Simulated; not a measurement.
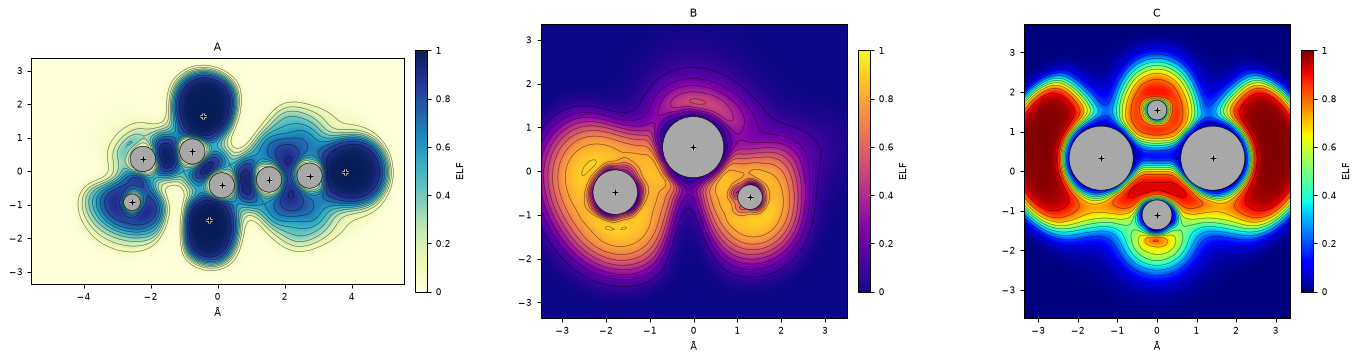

The ELF of 3 systems, each on a plane through atoms (crosses mark nuclei in the plane; grey discs cover the cores).

Level of theory: isolated molecule in a Gaussian basis; Kohn-Sham density functional theory, functional PBE0.

System 1: Cl₂OSi₂ (SMILES Cl[Si]1(Cl)O[Si]1), the plane of atoms Cl2, Si4 and O3. Geometry: PBE0-D3(BJ)/pcseg-1.

```yaml
atoms:
  - { symbol: Cl, position_ang: [-1.5672, 1.1052, -1.3746] }
  - { symbol: Cl, position_ang: [1.4082, -0.3685, -1.5896] }
  - { symbol: O, position_ang: [0.0201, 0.1922, 1.1031] }
  - { symbol: Si, position_ang: [-0.3426, -0.3042, -0.5132] }
  - { symbol: Si, position_ang: [-0.6918, -1.3027, 1.4994] }
```

System 2: CH₂Al₂F (charge +1), the plane of atoms C1, Al2 and F4. Geometry: B3LYP-D3(BJ)/def2-SVP.

| atom | x (Å) | y (Å) | z (Å) |
| --- | --- | --- | --- |
| C | 0.5598 | -0.1735 | 0.6964 |
| Al | -0.7788 | 0.3698 | -0.7024 |
| Al | -0.9321 | -1.0096 | 1.7541 |
| F | -2.0561 | -0.4439 | 0.3813 |
| H | 1.3457 | -0.8750 | 0.3515 |
| H | 1.0839 | 0.6638 | 1.1993 |

System 3: C₅H₃F₃, the plane of atoms C3, C4 and H11. Geometry: PBE0-D3(BJ)/def2-SVP.

```xyz
11

C    -1.3290    2.0263    2.0598
C    -0.9714    1.1204    1.3365
C    -0.5319    0.0478    0.5168
C    -0.9368   -0.1493   -0.7449
C    -0.4507   -1.2907   -1.5748
F     0.4142   -2.0684   -0.9209
F    -1.4701   -2.0613   -1.9695
F     0.1575   -0.8502   -2.6817
H    -1.6494    2.8311    2.6962
H     0.1839   -0.6540    0.9598
H    -1.6483    0.5167   -1.2391
```

> Match each panel to its system.

Panel A is system 3, C₅H₃F₃: the plane holds C, F and H. C–C (1.21 Å): the ELF peaks at about 0.85 between the atoms: a multiple bond. Panel B is system 1, Cl₂OSi₂: the plane holds Cl, O and Si. Si–O (1.73 Å): the ELF peaks at about 0.85 between the atoms, as expected for a polar covalent bond. Panel C is system 2, CH₂Al₂F: the plane holds C, Al and F. Al–F (1.86 Å): the ELF peaks at about 0.85 in the valence shell of F, 0.5 Å from its nucleus, and is about 0.35 at the midpoint.

Cost: 3 timed runs behind this (inputs of 5 to 11 atoms) took 8.7 to 18 s of wall time each, on 1 to 2 threads of AMD EPYC 7R43 (Zen 3) or Intel Xeon Platinum 8259CL (Skylake/Cascade Lake). Launch command of the longest: `dft run input.yaml --threads 1 --pin off --max-ram 2610MiB --events-out events.jsonl --progress --plain --runs-dir runs`. The hosts were shared with other jobs. The program was a development build.
